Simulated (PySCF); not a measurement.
**Run report: C4H9Cl3SSi, NMR shielding calculation**

System: C4H9Cl3SSi, SMILES CCCCS[Si](Cl)(Cl)Cl.
Method: GIAO PBE0/pcSseg-1 NMR shielding, non-relativistic, IEF-PCM chloroform (PySCF 2.14.0).

The geometry comes from this level: PBE0-D3(BJ)/def2-SVP. Figures and captions count atoms from 1; the log counts them from 0 in places.

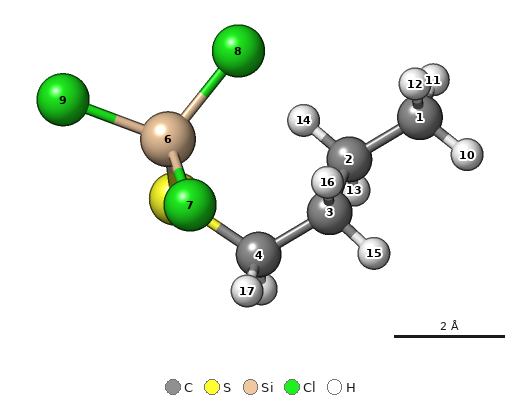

Fig. 1: The structure (ball-and-stick view, seen at a tilt; atoms are numbered from 1 in the order of the input).

**Input**
```
{"job": {"xc": "PBE0", "basis": "pcSseg-1", "solvent": "chloroform", "kind": "nmr", "pop": true}, "charge": 0, "multiplicity": 1}
C     -2.236563    -0.614509     1.113455
C     -1.430388    -0.231118    -0.115900
C     -0.315446     0.755865     0.194133
C      0.543638     1.149573    -0.994448
S      1.333809    -0.236845    -1.914002
Si     2.579465    -1.070115    -0.438052
Cl     3.511921     0.395348     0.658667
Cl     1.591813    -2.281377     0.900352
Cl     3.971710    -2.212476    -1.403526
H     -2.701848     0.266227     1.585170
H     -3.041208    -1.321661     0.862035
H     -1.595153    -1.096091     1.868942
H     -2.093689     0.200704    -0.886513
H     -0.989603    -1.135076    -0.567819
H     -0.744256     1.688023     0.604452
H      0.326112     0.351908     0.996567
H      1.339898     1.848341    -0.700244
H     -0.058972     1.639832    -1.774926
```

The first line tells a small driver script what to run in PySCF; the rest is the geometry in Å.

Run on 1 CPU thread, shared host.

Launched with:
```bash
OMP_NUM_THREADS=1 python <driver script> task.json out
```

**What the program printed**
```
coarse grid: 18048 points
cycle   1  E = -2225.1806527381  dE =  8.893e-01  |g| = 5.246e-01  |ddm| = 3.895e+00
cycle   2  E = -2225.1412884139  dE =  3.936e-02  |g| = 6.705e-01  |ddm| = 1.309e+00
cycle   3  E = -2225.2576329932  dE = -1.163e-01  |g| = 5.232e-02  |ddm| = 7.662e-01
cycle   4  E = -2225.2582251715  dE = -5.922e-04  |g| = 2.457e-02  |ddm| = 8.200e-02
cycle   5  E = -2225.2583826504  dE = -1.575e-04  |g| = 5.758e-03  |ddm| = 2.935e-02
cycle   6  E = -2225.2583902863  dE = -7.636e-06  |g| = 1.489e-03  |ddm| = 6.066e-03
final grid: 152096 points
cycle   7  E = -2225.3110386261  dE = -5.349e-05  |g| = 9.626e-03  |ddm| = 3.439e-02
cycle   8  E = -2225.3110297590  dE =  8.867e-06  |g| = 1.084e-02  |ddm| = 1.806e-02
cycle   9  E = -2225.3110595646  dE = -2.981e-05  |g| = 8.208e-04  |ddm| = 1.045e-02
cycle  10  E = -2225.3110596962  dE = -1.316e-07  |g| = 2.883e-04  |ddm| = 1.049e-03
cycle  11  E = -2225.3110597173  dE = -2.110e-08  |g| = 4.925e-05  |ddm| = 2.870e-04
cycle  12  E = -2225.3110597178  dE = -5.653e-10  |g| = 1.406e-05  |ddm| = 5.765e-05
```

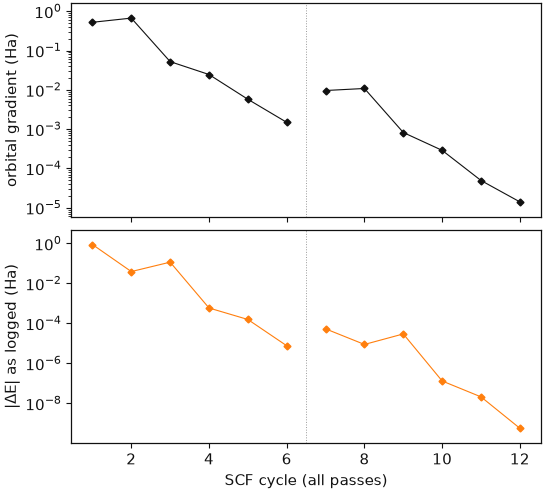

Fig. 2: Convergence of the self-consistent field: orbital gradient and size of the energy change against the SCF cycle. The dotted line marks the change from a coarse to the final integration grid. The first 6 cycles use a coarse grid, the final grid takes over at cycle 7, and the field converges after 12 cycles in all.

```
converged SCF energy = -2225.3110597178

GIAO shielding tensors (ppm)
atom      isotropic    diamagn.    paramagn.     s11        s22        s33       span
  0 C      169.574     245.607     -76.032    158.910    162.988    186.825     27.915
  1 C      162.279     248.738     -86.459    149.925    166.069    170.842     20.916
  2 C      150.314     251.150    -100.836    137.431    149.456    164.056     26.625
  3 C      146.276     250.445    -104.169    122.610    150.833    165.386     42.775
  4 S      541.181    1058.018    -516.837    421.120    496.233    706.190    285.070
  5 Si     315.544     873.986    -558.442    283.595    311.896    351.139     67.544
  6 Cl     783.642    1147.804    -364.163    626.255    761.537    963.132    336.877
  7 Cl     730.271    1149.387    -419.116    604.215    649.501    937.098    332.884
  8 Cl     782.014    1144.650    -362.636    662.738    718.467    964.836    302.098
  9 H       30.347      28.737       1.610     25.832     27.867     37.343     11.511
 10 H       30.027      27.618       2.409     25.426     26.797     37.859     12.433
 11 H       30.383      29.923       0.459     25.047     30.818     35.283     10.236
 12 H       30.243      31.406      -1.163     24.686     29.559     36.484     11.798
 13 H       29.441      32.465      -3.024     24.588     29.596     34.140      9.552
 14 H       29.672      32.278      -2.607     24.351     28.438     36.225     11.874
 15 H       29.914      34.611      -4.698     25.741     30.190     33.811      8.070
 16 H       27.963      31.017      -3.054     22.742     27.537     33.610     10.868
 17 H       28.475      30.468      -1.993     22.265     26.725     36.436     14.171
```

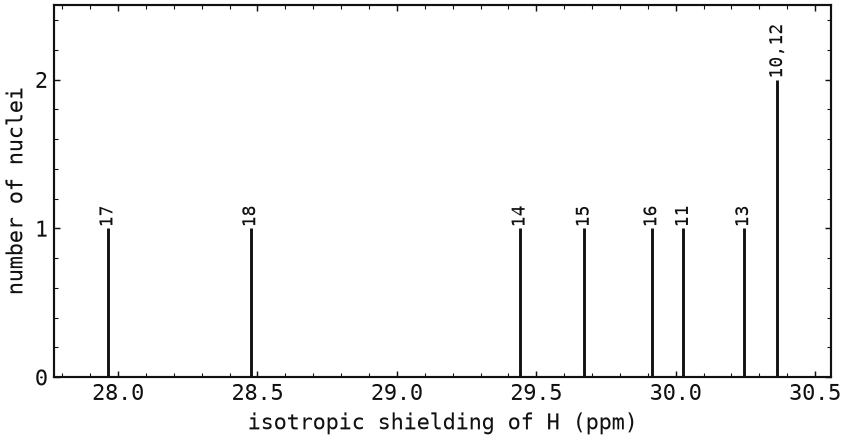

Fig. 3: Isotropic shieldings of the hydrogen nuclei in this fixed geometry, labelled by atom number; shielding grows to the right, so chemical shift grows to the left. The least shielded is H17 (28.0 ppm), the most shielded H12 (30.4 ppm).

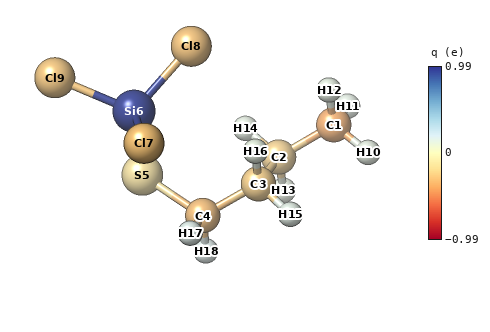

Fig. 4: IAO charges, as the colour of each atom (ball-and-stick view, seen at a tilt; atoms are numbered from 1 in the order of the input). By element: C −0.41 to −0.25, S −0.15, Si +0.94, Cl −0.29 to −0.27 and H +0.13 to +0.17 e.

**Results in brief**

| quantity | value |
| --- | --- |
| outcome | converged |
| total energy | −2225.311060 hartree |
| HOMO | −7.65 eV |
| LUMO | −0.58 eV |
| dipole moment | 3.22 D |
| isotropic shielding, C | 146.3 to 169.6 ppm |
| isotropic shielding, S | 541.2 ppm |
| isotropic shielding, Si | 315.5 ppm |
| isotropic shielding, Cl | 730.3 to 783.6 ppm |
| isotropic shielding, H | 28.0 to 30.4 ppm |
| wall time | 51 s |
| peak memory | 1.4 GiB |

Hardware used: one thread of Arm Neoverse V1. The machine was shared with other jobs.
